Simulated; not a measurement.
# Single-point calculation of V6H

System: V6H (7 atoms in the cell).
Method: DFT, PBE, paw_fr, spin-orbit coupling.

The structure was made by a generator, so it may or may not be a known phase. The run did not end well. Figures and captions count atoms from 1; the log counts them from 0 in places.

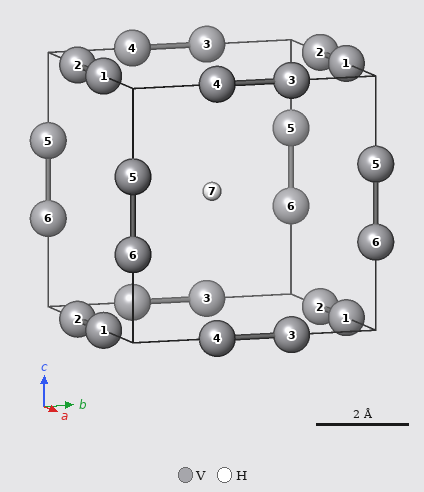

*The structure as given in the input (ball-and-stick view of the cell of the calculation, seen slightly off an axis; atoms are numbered from 1 in the order of the input). An atom can appear more than once, as a periodic image.*

**The input**
```yaml
crystal:
  lattice:
    - [5.6072965357, 0.0, 0.0]
    - [0.0, 5.6072965357, 0.0]
    - [0.0, 0.0, 5.6072965357]
  atoms:
    - { symbol: V, position: [0.6532217135, 0.0, 0.0], spin: 0.14, spin_axis: [0, 0, 1] }
    - { symbol: V, position: [0.3467782865, 0.0, 0.0], spin: 0.14, spin_axis: [0, 0, 1] }
    - { symbol: V, position: [0.0, 0.6532217135, 0.0], spin: 0.14, spin_axis: [0, 0, 1] }
    - { symbol: V, position: [0.0, 0.3467782865, 0.0], spin: 0.14, spin_axis: [0, 0, 1] }
    - { symbol: V, position: [0.0, 0.0, 0.6532217135], spin: 0.14, spin_axis: [0, 0, 1] }
    - { symbol: V, position: [0.0, 0.0, 0.3467782865], spin: 0.14, spin_axis: [0, 0, 1] }
    - { symbol: H, position: [0.5, 0.5, 0.5], spin: 0.69, spin_axis: [0, 0, -1] }
kpoints:
  mp_grid: { grid: [8, 8, 8] }
hamiltonian:
  xc: pbe
  pseudopotentials: { kind: paw_fr }
scf:
  occupations: { method: gaussian, width: 0.1 }
output:
  forces: true
  eigenvalues: true
  stress: true
magnetization:
  noncollinear: true
  spin_orbit: true
accuracy: high
```

Machine: 1 thread of Intel Xeon @ 2.80GHz (Skylake/Cascade Lake), 24 GiB of memory available, shared host.

Command:
```bash
dft run input.yaml --threads 1 --pin off --max-ram 2560MiB --backend cpu --events-out ev --progress --plain --runs-dir out
```

**Log**
```
Warning: output.stress: scf.convergence.dr2_threshold = 1e-7 eV (the SCF's general default) is looser than the 7e-10 eV advised for a printed stress (1e-10 eV for each atom of the cell: 7). What an SCF threshold leaves in a stress goes as its square root, and in the free energy as the threshold itself, and one threshold admits the most on a small cell: of the crystals measured, under no hybrid functional and no lock of the moments, on runs that ended without the residual-converged pass, on stresses that held no estimate of that error, the worst erred by over 100 MPa in a component at 1e-7 eV an atom and by under 5 at 1e-10. Set scf.convergence.dr2_threshold to 7e-10 eV or tighter. The threshold is an SCF's pass mark: one that does not reach it within its budget of iterations ends unconverged, or closes short of it on a stop that the run arms, and scf.convergence.dr2_threshold's page says what that costs each kind of run
Engine: dft, x86_64-unknown-linux-gnu
Pseudopotentials: kind: paw_fr
Pseudopotential: V, paw_fr, valence charge 13, recommended cutoff 420 eV (normal), V.paw#standard-fr
Pseudopotential: H, paw_fr, valence charge 1, recommended cutoff 420 eV (normal), H.paw#standard-fr
Functional definition: PBE
  parameter kappa = 0.804
  parameter beta = 0.06672455060314922
  exchange = pbe_x(kappa = kappa, mu = beta*pi^2/3)
  correlation = pbe_c(beta = beta)
Crystal: 7 atoms, lattice volume = 176.303 Å³
Basis set: ecut = 420 eV, 3407 PW (Γ), exchange–correlation on 90×90×90 points (8 copies of the dense FFT grid, shifted against one another)
Bands: 96, of which v1, the nominal top of the filled ones, is band 79 counted from 1 (78 counted from 0)
Symmetry: 8 space group operations + 8 with time reversal
Magnetic group: BNS 123.345 (UNI 1005), of the structure as read, at distance tolerance 5.6e-5 Å
k-points: 75 of 512 (time reversal used)
Projection manifold: j_resolved (fully-relativistic pseudo-atomic orbitals)
Non-local potential: V, projectors of the file, l = 0: 3, l = 1: 4, l = 2: 6, l = 3: 2
Non-local potential: H, projectors of the file, l = 0: 2, l = 1: 2
PAW form: soft (Blöchl's): semilocal exchange-correlation on the pseudo side does not see the compensation charge
PAW one-centre angular grid: V, 590 points (default); XC on 64 Gauss nodes
PAW one-centre angular grid: H, 110 points (default); XC on 64 Gauss nodes
Starting moments: Σ|m| = 1.53 μB on 7 of 7 sites
Initial wavefunctions: pseudopotential atomic-orbital guess
Functional: x = pbe(κ = 0.804, μ = 0.2195149727645171), c = pbe(β = 0.06672455060314922)
SCF iter   1: F=—  HF=-17484.184365 eV  |F-HF|=—  |Δ(HF+E_count)|=         —  Δρ=1.20e-1  dr2=4.62e1  dr2_m=2.26e-1  ethr=3.10e-3  |M|=3.97e-1 ∫|m|=5.69e-1 μB  |m|>n=0.0e0 m-floor=0.0e0 τ_xc=0.0e0 mc-row=0.0e0  β_m=0.30  ⟨swp⟩=6.8  Hψ=33440  notcnv=0
preconditioner: auto → Kerker (q_TF=auto, 2.387 Å⁻¹)  [metal: Δε(μ)=0.001 eV  Ē_g=2.909 eV  σ=0.100 eV  W_gap=0.00  n_scr=32 (ndim 8)  ℏωp=15.6 eV  f_vac=0.045  D(μ)=12.61/eV (n_scr^D=146)]
spin=Noncollinear: Kerker preconditioning applied to the charge; magnetization (m_x, m_y, m_z) channels mix plain (no charge-response kernel on spin).
SCF iter   2: F=—  HF=-17478.069897 eV  |F-HF|=—  |Δ(HF+E_count)|=    6.11e0  Δρ=6.71e-2  dr2=1.66e1  dr2_m=2.39e-2  ethr=3.10e-3  |M|=2.21e-1 ∫|m|=9.51e-1 μB  |m|>n=0.0e0 m-floor=0.0e0 τ_xc=2.3e-5 mc-row=0.0e0  β_m=0.30  ⟨swp⟩=3.8  Hψ=15449  notcnv=0  defer=430
SCF iter   3: F=—  HF=-17474.583787 eV  |F-HF|=—  |Δ(HF+E_count)|=    3.49e0  Δρ=3.20e-2  dr2=2.22e0  dr2_m=2.56e-2  ethr=3.10e-3  |M|=2.11e-1 ∫|m|=1.27e0 μB  |m|>n=0.0e0 m-floor=0.0e0 τ_xc=3.0e-5 mc-row=0.0e0  β_m=0.30  ⟨swp⟩=5.4  Hψ=19821  notcnv=0  defer=420
SCF iter   4: F=—  HF=-17473.936876 eV  |F-HF|=—  |Δ(HF+E_count)|=   6.47e-1  Δρ=1.28e-2  dr2=7.37e-1  dr2_m=1.29e-2  ethr=2.81e-3  |M|=2.06e-1 ∫|m|=1.29e0 μB  |m|>n=0.0e0 m-floor=0.0e0 τ_xc=3.2e-5 mc-row=0.0e0  β_m=0.30  ⟨swp⟩=3.8  Hψ=15122  notcnv=0  defer=370
SCF iter   5: F=—  HF=-17473.830954 eV  |F-HF|=—  |Δ(HF+E_count)|=   1.06e-1  Δρ=1.37e-2  dr2=2.67e-1  dr2_m=6.85e-3  ethr=9.33e-4  |M|=2.34e-1 ∫|m|=1.31e0 μB  |m|>n=0.0e0 m-floor=0.0e0 τ_xc=2.8e-5 mc-row=0.0e0  β_m=0.30  ⟨swp⟩=3.3  Hψ=11063  notcnv=0  defer=375
SCF iter   6: F=—  HF=-17473.925674 eV  |F-HF|=—  |Δ(HF+E_count)|=   9.47e-2  Δρ=1.75e-2  dr2=5.93e-1  dr2_m=1.77e-3  ethr=3.38e-4  |M|=2.25e-1 ∫|m|=1.29e0 μB  |m|>n=0.0e0 m-floor=0.0e0 τ_xc=3.5e-5 mc-row=0.0e0  β_m=0.30  ⟨swp⟩=3.6  Hψ=14756  notcnv=0  defer=367
SCF iter   7: F=—  HF=-17473.796650 eV  |F-HF|=—  |Δ(HF+E_count)|=   1.29e-1  Δρ=4.27e-3  dr2=2.66e-2  dr2_m=1.63e-3  ethr=3.38e-4  |M|=2.94e-1 ∫|m|=1.36e0 μB  |m|>n=0.0e0 m-floor=0.0e0 τ_xc=4.2e-5 mc-row=0.0e0  β_m=0.30  ⟨swp⟩=2.4  Hψ=11050  notcnv=0  defer=367
Mixer restart at iter 7: flushing history
spin-set hold released at iteration 7 (site moments contracting): the magnetisation degrees of freedom join the quasi-Newton model from the next iteration; the mixer history was flushed
SCF iter   8: F=—  HF=-17473.800651 eV  |F-HF|=—  |Δ(HF+E_count)|=   4.00e-3  Δρ=2.91e-3  dr2=1.60e-2  dr2_m=1.40e-3  ethr=3.37e-5  |M|=3.15e-1 ∫|m|=1.40e0 μB  |m|>n=0.0e0 m-floor=0.0e0 τ_xc=5.9e-5 mc-row=0.0e0  β_m=0.58  ⟨swp⟩=1.8  Hψ=7394  notcnv=0  defer=368
SCF iter   9: F=—  HF=-17473.812562 eV  |F-HF|=—  |Δ(HF+E_count)|=   1.19e-2  Δρ=4.67e-3  dr2=8.00e-2  dr2_m=1.14e-3  ethr=2.03e-5  |M|=3.68e-1 ∫|m|=1.49e0 μB  |m|>n=0.0e0 m-floor=0.0e0 τ_xc=1.1e-4 mc-row=0.0e0  β_m=0.35  ⟨swp⟩=2.2  Hψ=9243  notcnv=0  defer=368  recentre
SCF iter  10: F=—  HF=-17473.810887 eV  |F-HF|=—  |Δ(HF+E_count)|=   1.68e-3  Δρ=1.57e-3  dr2=7.18e-3  dr2_m=9.90e-4  ethr=2.03e-5  |M|=3.84e-1 ∫|m|=1.51e0 μB  |m|>n=0.0e0 m-floor=0.0e0 τ_xc=1.3e-4 mc-row=0.0e0  β_m=0.64  ⟨swp⟩=2.0  Hψ=8804  notcnv=0  defer=368
SCF iter  11: F=—  HF=-17473.817676 eV  |F-HF|=—  |Δ(HF+E_count)|=   6.79e-3  Δρ=1.34e-3  dr2=2.08e-3  dr2_m=7.28e-4  ethr=9.09e-6  |M|=5.09e-1 ∫|m|=1.70e0 μB  |m|>n=0.0e0 m-floor=0.0e0 τ_xc=2.7e-4 mc-row=0.0e0  β_m=0.82  ⟨swp⟩=3.2  Hψ=10836  notcnv=0  defer=368
SCF iter  12: F=—  HF=-17473.819074 eV  |F-HF|=—  |Δ(HF+E_count)|=   1.40e-3  Δρ=1.07e-3  dr2=1.31e-3  dr2_m=4.65e-4  ethr=2.63e-6  |M|=5.92e-1 ∫|m|=1.82e0 μB  |m|>n=0.0e0 m-floor=0.0e0 τ_xc=3.5e-4 mc-row=0.0e0  β_m=0.46  ⟨swp⟩=3.6  Hψ=13821  notcnv=0  defer=364
SCF iter  13: F=—  HF=-17473.819715 eV  |F-HF|=—  |Δ(HF+E_count)|=   6.41e-4  Δρ=8.00e-4  dr2=2.11e-4  dr2_m=2.59e-4  ethr=1.66e-6  |M|=6.82e-1 ∫|m|=1.92e0 μB  |m|>n=0.0e0 m-floor=0.0e0 τ_xc=4.1e-4 mc-row=0.0e0  β_m=0.93  ⟨swp⟩=2.8  Hψ=9646  notcnv=0  defer=365
SCF iter  14: F=—  HF=-17473.820418 eV  |F-HF|=—  |Δ(HF+E_count)|=   7.04e-4  Δρ=3.75e-4  dr2=6.98e-5  dr2_m=5.68e-5  ethr=2.67e-7  |M|=8.43e-1 ∫|m|=2.11e0 μB  |m|>n=0.0e0 m-floor=0.0e0 τ_xc=5.4e-4 mc-row=0.0e0  β_m=0.96  ⟨swp⟩=3.9  Hψ=16087  notcnv=0  defer=362
SCF iter  15: F=—  HF=-17473.821259 eV  |F-HF|=—  |Δ(HF+E_count)|=   8.41e-4  Δρ=1.99e-4  dr2=8.16e-5  dr2_m=1.59e-5  ethr=8.84e-8  |M|=9.06e-1 ∫|m|=2.18e0 μB  |m|>n=0.0e0 m-floor=0.0e0 τ_xc=5.5e-4 mc-row=0.0e0  β_m=0.98  ⟨swp⟩=2.2  Hψ=13066  notcnv=0  defer=361
SCF iter  16: F=—  HF=-17473.821287 eV  |F-HF|=—  |Δ(HF+E_count)|=   2.75e-5  Δρ=1.30e-4  dr2=4.82e-5  dr2_m=3.58e-6  ethr=8.84e-8  |M|=9.45e-1 ∫|m|=2.21e0 μB  |m|>n=0.0e0 m-floor=0.0e0 τ_xc=5.6e-4 mc-row=0.0e0  β_m=0.99  ⟨swp⟩=2.0  Hψ=9378  notcnv=0  defer=361
```

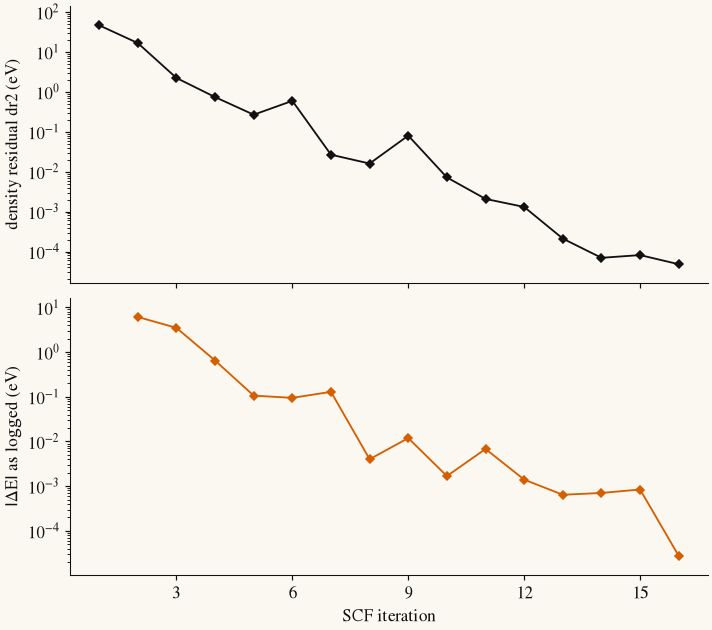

*Convergence of the self-consistent field: density residual dr2 and size of the energy change against the SCF iteration.*

The run ended after 16 iterations.

```
Error: SIGTERM received: cancelled by the caller after 16 completed SCF iterations
```

**What the run reported**

| quantity | value |
| --- | --- |
| outcome | stopped at the time limit |
| space group (tolerance 0.01 Å) | Pm-3m (221) |
| wall time | 6.8 min |
| peak memory | 2.1 GiB |

**What went wrong**

Settings chosen away from the usual ones: hamiltonian.pseudopotentials set to {"kind": "paw_fr"}; magnetization set to {"noncollinear": true, "spin_orbit": true} (from {"spin_polarized": true}); accuracy set to high; basis.ecutwfc removed. The run was cut off by its time limit, so the output is incomplete. Warnings of the run: the SCF threshold is looser than advised for the printed stress.
